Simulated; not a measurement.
# 1T-SbSI monolayer: how its atoms lie

1T-SbSI monolayer; a = 4.025 Å in the plane. Cell and atoms were relaxed with PBE with D3(BJ) dispersion.

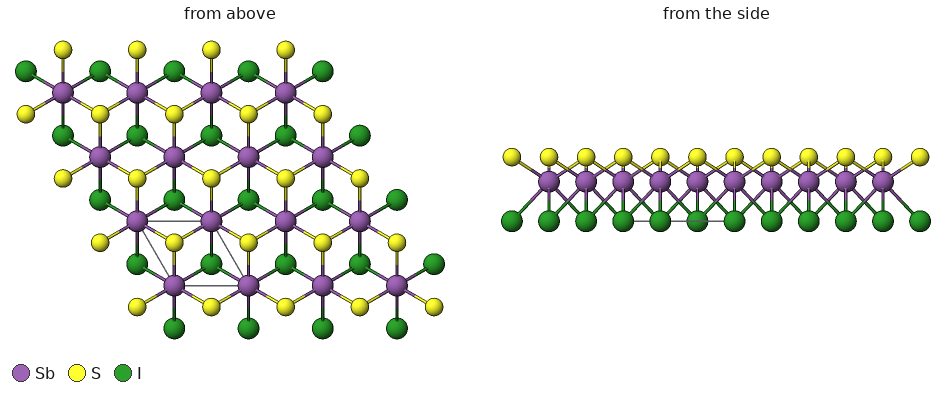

From bottom to top the planes hold I, Sb, S, and the layer measures 3.48 Å from the lowest to the highest nuclei. Each Sb has three S and three I neighbours, three at 2.68 Å and three at 3.16 Å, at the corners of a distorted octahedron. Seen from above, the upper and lower neighbours of Sb show at different places, turned by about 60°, which tells the octahedron from a prism.

Run time: 56 s on 4 threads of Arm Neoverse V1, shared host (cell relaxation, PBE-D3(BJ), SbSI, 3 atoms, k-mesh 12×12×1, cutoff 420 eV).
